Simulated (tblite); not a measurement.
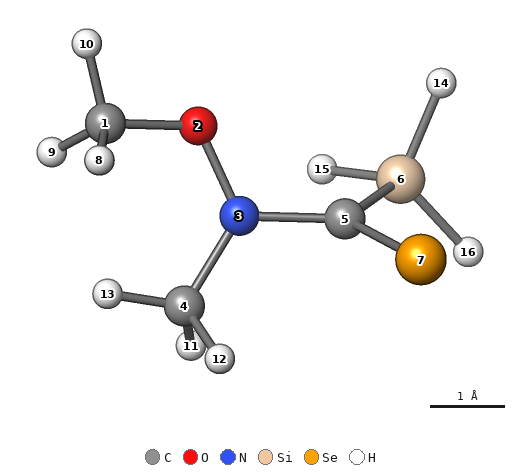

The input geometry (ball-and-stick view, seen at a tilt; atoms are numbered from 1 in the order of the input). Bond lengths as drawn: C–H 1.09 to 1.14 Å, C–N 1.44 Å, C–O 1.38 Å, C–Se 1.89 Å, C–Si 1.86 Å, H–Si 1.45 to 1.49 Å and N–O 1.35 Å.

C3H9NOSeSi: geometry relaxation

C3H9NOSeSi, SMILES CON(C)C([SiH3])=[Se], computed with GFN2-xTB geometry optimisation, gas phase (tblite 0.8.0).

## The input
```
{"job": {"xc": "GFN2-xTB", "basis": "xTB", "kind": "relax"}, "charge": 0, "multiplicity": 1}
C      2.177100     0.716600     0.378700
O      0.821100     0.936100     0.213900
N      0.134900    -0.137700    -0.235800
C      0.572000    -1.500500    -0.063100
C     -1.100200     0.137800    -0.925700
Si    -2.489500     0.761400     0.143800
Se    -1.282600    -0.110300    -2.793800
H      2.674500     0.250100    -0.487000
H      2.351900     0.142000     1.294900
H      2.631900     1.727000     0.570700
H     -0.113200    -2.050300     0.655900
H      0.423300    -2.065700    -1.023200
H      1.612600    -1.557000     0.266400
H     -2.608700     2.172600    -0.144900
H     -2.110700     0.613200     1.577300
H     -3.701900    -0.026400    -0.020600
```

The first line tells a small driver script what to run in tblite; the rest is the geometry in Å.

Hardware: 1 CPU thread, shared host.

Launched with:
```bash
OMP_NUM_THREADS=1 python <driver script> task.json out
```

## Log
```
step      E/eV     max force
  0    -620.06534    4.273
  1    -620.41035    1.389
  2    -620.48384    0.796
  3    -620.54842    0.894
  4    -620.61361    1.059
  5    -620.73365    1.159
  6    -620.78743    0.824
  7    -620.86982    0.888
  8    -620.92578    0.880
  9    -620.98860    0.695
 10    -621.03405    0.537
 11    -621.06781    0.380
 12    -621.08955    0.359
 13    -621.10895    0.353
 14    -621.12265    0.304
 15    -621.13437    0.272
 16    -621.14627    0.300
 17    -621.16192    0.353
 18    -621.18265    0.392
 19    -621.20499    0.662
 20    -621.22763    0.437
 21    -621.24865    0.384
 22    -621.26571    0.381
 23    -621.28812    0.412
 24    -621.31063    0.414
 25    -621.32991    0.341
 26    -621.34822    0.348
 27    -621.37174    0.373
 28    -621.40289    0.576
 29    -621.43447    0.657
 30    -621.45667    0.574
 31    -621.48200    0.473
 32    -621.50905    0.414
 33    -621.53987    0.415
 34    -621.56358    0.351
 35    -621.58724    0.399
 36    -621.60535    0.471
 37    -621.62526    0.425
 38    -621.64230    0.474
 39    -621.65652    0.458
 40    -621.67215    0.255
 41    -621.68643    0.274
 42    -621.69447    0.301
 43    -621.70809    0.314
 44    -621.71898    0.257
 45    -621.72879    0.186
 46    -621.73415    0.191
 47    -621.73799    0.186
 48    -621.74278    0.206
 49    -621.74999    0.194
 50    -621.75290    0.137
 51    -621.75478    0.117
 52    -621.75601    0.108
 53    -621.75716    0.071
 54    -621.75799    0.085
 55    -621.75854    0.053
 56    -621.75891    0.057
 57    -621.75927    0.063
 58    -621.75980    0.089
 59    -621.76058    0.095
 60    -621.76159    0.073
 61    -621.76267    0.080
 62    -621.76378    0.082
 63    -621.76502    0.110
 64    -621.76653    0.120
 65    -621.76802    0.085
 66    -621.76913    0.065
 67    -621.76990    0.063
 68    -621.77071    0.069
 69    -621.77184    0.085
 70    -621.77325    0.103
 71    -621.77470    0.096
 72    -621.77606    0.098
 73    -621.77762    0.097
 74    -621.77976    0.119
 75    -621.78252    0.145
 76    -621.78625    0.237
 77    -621.79051    0.246
 78    -621.79584    0.138
 79    -621.79956    0.134
 80    -621.80227    0.148
 81    -621.80498    0.210
 82    -621.80929    0.210
 83    -621.81757    0.186
 84    -621.82359    0.166
 85    -621.82826    0.178
 86    -621.83102    0.121
 87    -621.83371    0.147
 88    -621.83670    0.112
 89    -621.84061    0.094
 90    -621.84219    0.092
 91    -621.84356    0.075
 92    -621.84466    0.074
 93    -621.84556    0.077
 94    -621.84635    0.073
 95    -621.84703    0.058
 96    -621.84770    0.049
 97    -621.84821    0.051
 98    -621.84868    0.053
 99    -621.84895    0.045
100    -621.84913    0.039
101    -621.84937    0.040
102    -621.84973    0.065
103    -621.85027    0.076
104    -621.85094    0.094
105    -621.85167    0.101
106    -621.85233    0.092
107    -621.85297    0.067
108    -621.85371    0.074
109    -621.85453    0.069
110    -621.85529    0.062
111    -621.85594    0.061
112    -621.85667    0.072
113    -621.85769    0.085
114    -621.85899    0.089
115    -621.86013    0.064
116    -621.86085    0.062
117    -621.86126    0.056
118    -621.86166    0.052
119    -621.86203    0.040
120    -621.86233    0.037
121    -621.86247    0.038
122    -621.86267    0.032
123    -621.86281    0.027
124    -621.86293    0.027
125    -621.86305    0.025
126    -621.86321    0.029
127    -621.86337    0.027
128    -621.86349    0.026
129    -621.86357    0.019
130    -621.86365    0.024
131    -621.86374    0.025
132    -621.86384    0.025
133    -621.86396    0.028
134    -621.86409    0.030
135    -621.86424    0.028
136    -621.86438    0.022
137    -621.86449    0.022
138    -621.86460    0.026
139    -621.86475    0.029
140    -621.86492    0.035
141    -621.86507    0.034
142    -621.86519    0.026
143    -621.86530    0.034
144    -621.86548    0.036
145    -621.86575    0.040
146    -621.86604    0.046
147    -621.86628    0.042
148    -621.86648    0.041
149    -621.86669    0.037
150    -621.86693    0.047
151    -621.86657    0.129
152    -621.86729    0.041
153    -621.86745    0.038
154    -621.86783    0.104
155    -621.86823    0.050
156    -621.86852    0.052
157    -621.86405    0.360
158    -621.86954    0.067
159    -621.86999    0.052
160    -621.85429    0.620
161    -621.87052    0.043
162    -621.87093    0.041
163    -621.86345    0.481
164    -621.87170    0.040
165    -621.87218    0.038
166    -621.87189    0.214
167    -621.87307    0.045
168    -621.87335    0.053
169    -621.87389    0.087
170    -621.87419    0.054
171    -621.87455    0.027
172    -621.87462    0.023
173    -621.87484    0.020
174    -621.87490    0.016
175    -621.87495    0.022
176    -621.87499    0.028
177    -621.87504    0.028
178    -621.87507    0.024
179    -621.87511    0.017
180    -621.87514    0.014
181    -621.87519    0.010
182    -621.87523    0.014
183    -621.87527    0.017
184    -621.87531    0.019
185    -621.87535    0.022
186    -621.87539    0.014
187    -621.87543    0.027
188    -621.87548    0.020
189    -621.87554    0.018
190    -621.87559    0.015
191    -621.87563    0.014
192    -621.87567    0.014
193    -621.87571    0.012
194    -621.87571    0.024
195    -621.87575    0.007
196    -621.87576    0.007
197    -621.87577    0.005
198    -621.87577    0.006
199    -621.87578    0.008
200    -621.87578    0.006
201    -621.87579    0.005
202    -621.87579    0.004
203    -621.87580    0.004
204    -621.87580    0.002
```

## Trajectory as extended XYZ (Å, eV, eV/Å), 12 frames, from step=0 to step=204
```
16
Properties=species:S:1:pos:R:3:forces:R:3 step=0 energy=-620.06534
C     2.1771    0.7166    0.3787    1.1630   0.9480   0.5310
O     0.8211    0.9361    0.2139    0.4010   1.8870   1.1040
N     0.1349   -0.1377   -0.2358   -2.8000  -2.1480  -2.4090
C     0.5720   -1.5005   -0.0631   -0.9610  -0.7670  -0.4950
C    -1.1002    0.1378   -0.9257    2.0150  -0.6300  -0.8650
Si   -2.4895    0.7614    0.1438   -0.1670   0.4620   0.9510
Se   -1.2826   -0.1103   -2.7938    0.2550  -0.2160   2.0040
H     2.6745    0.2501   -0.4870   -0.1790   0.1760   0.1520
H     2.3519    0.1420    1.2949    0.2420  -0.2140  -0.0110
H     2.6319    1.7270    0.5707   -0.4790  -0.7610  -0.3710
H    -0.1132   -2.0503    0.6559    0.7660   0.6500  -0.2900
H     0.4233   -2.0657   -1.0232    0.4070   0.5370   0.5470
H     1.6126   -1.5570    0.2664   -0.4090  -0.1470  -0.1330
H    -2.6087    2.1726   -0.1449   -0.2420   0.3050  -0.0810
H    -2.1107    0.6132    1.5773    0.0430  -0.0250  -0.3930
H    -3.7019   -0.0264   -0.0206   -0.0550  -0.0560  -0.2400
16
Properties=species:S:1:pos:R:3:forces:R:3 step=18 energy=-621.18265
C     2.1181    0.7723    0.5251   -0.1030   0.1220  -0.0550
O     0.7082    0.6545    0.6077   -0.2910  -0.2440  -0.0970
N     0.2257   -0.1686   -0.4498   -0.0400  -0.2570  -0.1160
C     0.5383   -1.5716   -0.2138    0.0750   0.0920   0.0070
C    -0.9854    0.1589   -0.9630   -0.0170  -0.1670   0.2440
Si   -2.3503    0.9113    0.1469    0.1910   0.0940  -0.1380
Se   -1.5036   -0.5439   -2.5341    0.1480  -0.0090   0.0640
H     2.4786    0.4252   -0.4424    0.0150   0.1290  -0.1040
H     2.6119    0.1995    1.3078   -0.0280  -0.1160   0.1920
H     2.3509    1.8230    0.6510    0.1100   0.2160   0.0000
H    -0.1112   -1.9278    0.6022    0.1440  -0.1840  -0.2890
H     0.3941   -2.1431   -1.1371   -0.0720   0.1590   0.3060
H     1.5786   -1.6598    0.1062   -0.0880  -0.0480  -0.1230
H    -2.6188    2.2960   -0.1473    0.0350   0.3340  -0.1100
H    -1.9446    0.6995    1.5227    0.1220  -0.0240   0.2110
H    -3.4981    0.0834   -0.1747   -0.2030  -0.0980   0.0050
16
Properties=species:S:1:pos:R:3:forces:R:3 step=37 energy=-621.62526
C     1.7174    0.9477    0.6723   -0.0910  -0.0280  -0.1430
O     0.5536    0.1422    0.8538    0.0320  -0.1440  -0.0820
N     0.1278   -0.5795   -0.2822    0.1820   0.1660   0.1360
C     0.7223   -1.8995   -0.4155   -0.1400   0.1820   0.0560
C    -1.0136   -0.1511   -0.8319    0.0030  -0.1310   0.4040
Si   -2.0402    1.1879    0.1189   -0.0560  -0.0200  -0.1660
Se   -1.7195   -0.9282   -2.2879    0.0140   0.0220   0.0010
H     2.0122    1.0294   -0.3707   -0.1510  -0.0510  -0.2180
H     2.5571    0.5171    1.2185   -0.0250  -0.0180   0.1650
H     1.4880    1.9508    1.0402    0.0220  -0.1350   0.0760
H     0.3683   -2.5329    0.4059    0.0090   0.0300  -0.0840
H     0.3961   -2.3192   -1.3656    0.0420   0.0190   0.0370
H     1.8171   -1.8754   -0.3769   -0.2350   0.2760  -0.0670
H    -1.8491    2.4854   -0.5299    0.1630  -0.0590  -0.0070
H    -1.6840    1.1929    1.5320    0.0830   0.0040   0.0110
H    -3.4612    0.8414    0.0265    0.1470  -0.1130  -0.1200
16
Properties=species:S:1:pos:R:3:forces:R:3 step=55 energy=-621.75854
C     1.5161    0.9415    0.7187   -0.0080  -0.0190  -0.0040
O     0.5592   -0.0765    1.0015   -0.0230  -0.0070   0.0470
N     0.0627   -0.7285   -0.1273   -0.0080   0.0230   0.0310
C     0.7791   -1.9211   -0.4910   -0.0020  -0.0120   0.0090
C    -1.0683   -0.2814   -0.6456   -0.0110  -0.0170  -0.0210
Si   -1.8965    1.2710    0.0953   -0.0100   0.0080   0.0070
Se   -1.8447   -1.0358   -2.0836    0.0130  -0.0140   0.0050
H     1.5966    1.1123   -0.3544    0.0280   0.0080  -0.0220
H     2.4862    0.6459    1.1250   -0.0060  -0.0010  -0.0380
H     1.1786    1.8606    1.1999    0.0290  -0.0110   0.0090
H     0.6316   -2.6927    0.2670    0.0110   0.0050   0.0260
H     0.3942   -2.2765   -1.4436    0.0210   0.0000  -0.0320
H     1.8440   -1.7017   -0.5764   -0.0070   0.0200  -0.0130
H    -1.3661    2.3850   -0.6946   -0.0010   0.0110   0.0070
H    -1.5550    1.4300    1.5064   -0.0150  -0.0170   0.0030
H    -3.3252    1.0768   -0.0901   -0.0120   0.0230  -0.0150
16
Properties=species:S:1:pos:R:3:forces:R:3 step=74 energy=-621.77976
C     1.5638    0.8796    0.6660    0.0900  -0.0050   0.0060
O     0.4803    0.0237    1.0135   -0.0190   0.0970   0.0000
N     0.0002   -0.7180   -0.0652   -0.0250   0.0950   0.0000
C     0.8094   -1.8454   -0.4356   -0.0260   0.0360  -0.0550
C    -1.1076   -0.2853   -0.6443   -0.0580  -0.0690  -0.0410
Si   -1.9751    1.2565    0.0833    0.0260  -0.0580   0.0500
Se   -1.8233   -1.0849   -2.0926    0.0340   0.0140   0.0720
H     1.5724    1.0851   -0.4062   -0.0160   0.0280   0.0140
H     2.5115    0.4204    0.9624    0.0090   0.0270  -0.0280
H     1.4302    1.8176    1.2043   -0.0410  -0.0670   0.0390
H     0.7368   -2.6334    0.3137   -0.0010   0.0040   0.0670
H     0.4471   -2.2177   -1.3885   -0.0130  -0.0780  -0.0890
H     1.8488   -1.5318   -0.5390    0.0220  -0.0390   0.0070
H    -1.3422    2.4051   -0.5649    0.0080   0.0180  -0.0520
H    -1.7700    1.3199    1.5232    0.0050  -0.0240   0.0930
H    -3.3895    1.1175   -0.2226    0.0060   0.0200  -0.0820
16
Properties=species:S:1:pos:R:3:forces:R:3 step=92 energy=-621.84466
C     1.6049    0.9195    0.6475    0.0090  -0.0080  -0.0250
O     0.4403    0.1586    0.9175    0.0130   0.0200  -0.0110
N     0.0135   -0.6463   -0.1507    0.0260  -0.0360   0.0330
C     0.8243   -1.8001   -0.4358   -0.0150   0.0470   0.0180
C    -1.1943   -0.3733   -0.6163    0.0330   0.0610  -0.0270
Si   -1.9929    1.2214    0.0656    0.0290   0.0010   0.0200
Se   -2.0102   -1.3701   -1.8679    0.0220  -0.0230   0.0060
H     1.5216    1.4689   -0.2922   -0.0380  -0.0090  -0.0470
H     2.4981    0.2893    0.6295    0.0130   0.0000   0.0020
H     1.6830    1.6276    1.4695   -0.0480  -0.0390   0.0240
H     0.8163   -2.4950    0.4064   -0.0230   0.0050   0.0180
H     0.4138   -2.2900   -1.3166    0.0070   0.0020   0.0220
H     1.8512   -1.4918   -0.6368   -0.0100  -0.0190  -0.0350
H    -1.1046    2.3092   -0.3497    0.0240   0.0370   0.0050
H    -2.0833    1.1456    1.5198   -0.0180  -0.0430  -0.0140
H    -3.2893    1.3351   -0.5823   -0.0240   0.0010   0.0090
16
Properties=species:S:1:pos:R:3:forces:R:3 step=111 energy=-621.85594
C     1.6003    0.9380    0.6106    0.0370   0.0190  -0.0050
O     0.4453    0.1730    0.9017    0.0080  -0.0190   0.0070
N     0.0218   -0.6424   -0.1569    0.0040  -0.0200  -0.0170
C     0.8124   -1.8198   -0.3957   -0.0140   0.0210  -0.0180
C    -1.1591   -0.3348   -0.6691    0.0140   0.0080   0.0040
Si   -1.9812    1.2223    0.0696    0.0300  -0.0200   0.0330
Se   -1.9728   -1.3173   -1.9333    0.0590  -0.0150  -0.0080
H     1.4920    1.4842   -0.3307    0.0090  -0.0200   0.0280
H     2.4996    0.3156    0.5832   -0.0190  -0.0110  -0.0430
H     1.6858    1.6398    1.4366   -0.0330   0.0320   0.0010
H     0.8224   -2.4550    0.4940   -0.0200   0.0220  -0.0430
H     0.3671   -2.3554   -1.2319   -0.0070  -0.0280   0.0450
H     1.8372   -1.5464   -0.6552   -0.0280   0.0120   0.0030
H    -1.1077    2.3657   -0.2095    0.0070  -0.0250   0.0070
H    -2.1106    0.9739    1.5023   -0.0420   0.0340  -0.0020
H    -3.2601    1.3675   -0.6083   -0.0050   0.0110   0.0100
16
Properties=species:S:1:pos:R:3:forces:R:3 step=129 energy=-621.86357
C     1.5756    0.9553    0.5825    0.0130   0.0110  -0.0020
O     0.4561    0.1521    0.9157    0.0170   0.0090  -0.0030
N     0.0245   -0.6587   -0.1412   -0.0020  -0.0040   0.0070
C     0.8044   -1.8424   -0.3735    0.0020  -0.0030  -0.0030
C    -1.1327   -0.3214   -0.6857    0.0000   0.0010   0.0020
Si   -1.9646    1.2127    0.0915   -0.0060   0.0070   0.0040
Se   -1.8875   -1.2559   -2.0204   -0.0100   0.0070  -0.0020
H     1.4122    1.4951   -0.3541   -0.0030  -0.0030   0.0130
H     2.4896    0.3590    0.5098   -0.0130  -0.0050   0.0080
H     1.6688    1.6641    1.4023   -0.0020  -0.0120  -0.0030
H     0.8757   -2.4205    0.5503    0.0080   0.0040  -0.0140
H     0.3047   -2.4313   -1.1397    0.0040  -0.0080   0.0170
H     1.8074   -1.5836   -0.7186   -0.0090   0.0030  -0.0070
H    -1.0531    2.3467   -0.0784   -0.0100   0.0040  -0.0120
H    -2.1821    0.9097    1.5027   -0.0060  -0.0040  -0.0050
H    -3.2070    1.4280   -0.6358    0.0180  -0.0070   0.0010
16
Properties=species:S:1:pos:R:3:forces:R:3 step=148 energy=-621.86648
C     1.5826    0.9457    0.5896   -0.0020   0.0130   0.0080
O     0.4662    0.1430    0.9361    0.0070   0.0100  -0.0080
N     0.0213   -0.6664   -0.1152   -0.0060  -0.0090  -0.0070
C     0.8102   -1.8396   -0.3735   -0.0040  -0.0190  -0.0060
C    -1.1252   -0.3170   -0.6738    0.0030   0.0090  -0.0090
Si   -1.9764    1.2184    0.0797   -0.0040   0.0180   0.0090
Se   -1.8715   -1.2470   -2.0184    0.0070   0.0070   0.0090
H     1.3890    1.5254   -0.3171   -0.0060   0.0020   0.0160
H     2.4854    0.3437    0.4541   -0.0160  -0.0180   0.0180
H     1.7166    1.6166    1.4354    0.0000  -0.0040  -0.0190
H     1.0162   -2.3538    0.5668    0.0140   0.0390   0.0010
H     0.2403   -2.4959   -1.0278   -0.0050   0.0060  -0.0060
H     1.7505   -1.5786   -0.8647   -0.0080  -0.0060   0.0040
H    -1.0687    2.3637   -0.0244    0.0180  -0.0250  -0.0170
H    -2.2699    0.9031    1.4739    0.0110  -0.0160   0.0050
H    -3.1744    1.4477   -0.7132   -0.0070  -0.0070   0.0010
16
Properties=species:S:1:pos:R:3:forces:R:3 step=166 energy=-621.87189
C     1.5742    0.9108    0.6435    0.0100  -0.0410  -0.0300
O     0.4294    0.1383    0.9626   -0.0180  -0.0080  -0.0240
N     0.0020   -0.6591   -0.1052    0.0260  -0.0220   0.0130
C     0.8144   -1.8104   -0.3944    0.0740  -0.1070  -0.0260
C    -1.1276   -0.3031   -0.6912    0.0090  -0.0010   0.0170
Si   -1.9891    1.2272    0.0579   -0.0120  -0.0130   0.0030
Se   -1.8179   -1.2240   -2.0706    0.0140  -0.0090  -0.0020
H     1.4031    1.5112   -0.2536    0.0220   0.0320   0.0130
H     2.4503    0.2728    0.4987    0.0190   0.0070  -0.0010
H     1.7352    1.5578    1.5018   -0.0320   0.0130   0.0050
H     1.2745   -2.1568    0.5377   -0.0650   0.0590  -0.1880
H     0.1731   -2.5971   -0.8026    0.0830   0.1160   0.0660
H     1.5911   -1.5760   -1.1370   -0.1410  -0.0440   0.1550
H    -1.0632    2.3536   -0.0849   -0.0220   0.0140  -0.0140
H    -2.2521    0.9347    1.4638   -0.0050  -0.0050  -0.0130
H    -3.2049    1.4291   -0.7189    0.0380   0.0120   0.0260
16
Properties=species:S:1:pos:R:3:forces:R:3 step=185 energy=-621.87535
C     1.5769    0.9153    0.6542    0.0040   0.0010  -0.0040
O     0.4323    0.1366    0.9586    0.0030  -0.0020   0.0020
N     0.0105   -0.6556   -0.1131   -0.0120  -0.0030   0.0070
C     0.8065   -1.8191   -0.3984    0.0020   0.0000  -0.0020
C    -1.1168   -0.2977   -0.7022   -0.0110   0.0020   0.0030
Si   -1.9856    1.2246    0.0538   -0.0050   0.0070   0.0060
Se   -1.7969   -1.2207   -2.0854    0.0060  -0.0020  -0.0050
H     1.4152    1.5257   -0.2379    0.0030   0.0010  -0.0050
H     2.4598    0.2849    0.5160    0.0030   0.0020  -0.0020
H     1.7192    1.5592    1.5186   -0.0040  -0.0040   0.0050
H     1.3101   -2.1326    0.5157   -0.0070   0.0090  -0.0190
H     0.1467   -2.6144   -0.7452    0.0110   0.0040   0.0060
H     1.5419   -1.6126   -1.1807   -0.0050  -0.0080   0.0110
H    -1.0772    2.3646   -0.0943    0.0000  -0.0020   0.0040
H    -2.2436    0.9168    1.4570    0.0030   0.0030  -0.0030
H    -3.2069    1.4339   -0.7093    0.0100  -0.0090  -0.0030
16
Properties=species:S:1:pos:R:3:forces:R:3 step=204 energy=-621.87580
C     1.5749    0.9132    0.6646    0.0000   0.0000  -0.0010
O     0.4337    0.1289    0.9692    0.0000   0.0000   0.0010
N     0.0097   -0.6569   -0.1053    0.0000   0.0000  -0.0010
C     0.8017   -1.8206   -0.4019    0.0000   0.0000   0.0000
C    -1.1098   -0.2913   -0.7041    0.0000  -0.0010   0.0000
Si   -1.9865    1.2273    0.0490    0.0010   0.0010   0.0020
Se   -1.7681   -1.2098   -2.1012    0.0010   0.0000  -0.0010
H     1.4038    1.5375   -0.2161    0.0000   0.0000   0.0000
H     2.4570    0.2864    0.5063    0.0000   0.0000   0.0000
H     1.7253    1.5425    1.5385    0.0000  -0.0010  -0.0010
H     1.3810   -2.0837    0.4812    0.0010  -0.0010   0.0020
H     0.1345   -2.6432   -0.6602    0.0000  -0.0010   0.0000
H     1.4683   -1.6388   -1.2488    0.0000   0.0020  -0.0010
H    -1.0756    2.3681   -0.0759   -0.0010  -0.0010   0.0000
H    -2.2637    0.9124    1.4470    0.0010   0.0000  -0.0020
H    -3.1937    1.4371   -0.7351   -0.0020   0.0010   0.0000
```

## Results in brief

```csv
quantity,value
outcome,converged
total energy,−621.8758 eV
wall time,3.1 s
peak memory,0.18 GiB
```

Hardware used: one thread of Intel Xeon Platinum 8259CL. The machine was shared with other jobs.
